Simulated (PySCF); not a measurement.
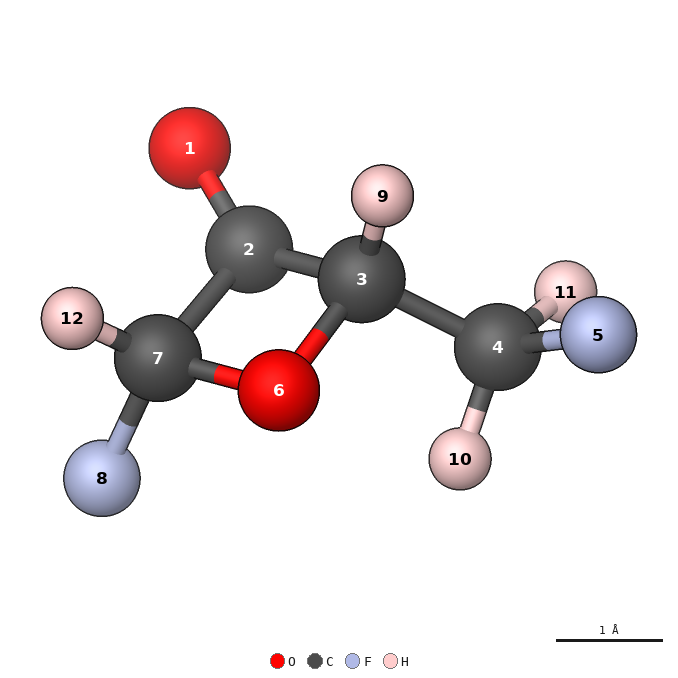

Numbered structure. Geometry: a distorted geometry made from a computed GFN2-xTB structure, not a minimum.

Give these bond angles: C2–C3–C4, C2–C3–H9, C2–C7–O6, C2–C7–H12, C3–C2–C7, C3–C4–H10, C3–C4–H11, C3–O6–C7, F5–C4–H11, O6–C7–F8, O6–C7–H12, F8–C7–H12.

```tsv
angle	degrees
C2–C3–C4	126.3
C2–C3–H9	115.2
C2–C7–O6	89.2
C2–C7–H12	119.3
C3–C2–C7	83.7
C3–C4–H10	98.7
C3–C4–H11	116.0
C3–O6–C7	92.9
F5–C4–H11	94.2
O6–C7–F8	111.5
O6–C7–H12	117.7
F8–C7–H12	104.6
```

Run time: the PBE0/pcSseg-1 NMR shielding run behind this (12 atoms in its input) took 32 s (wall time) on one thread (processor not recorded).
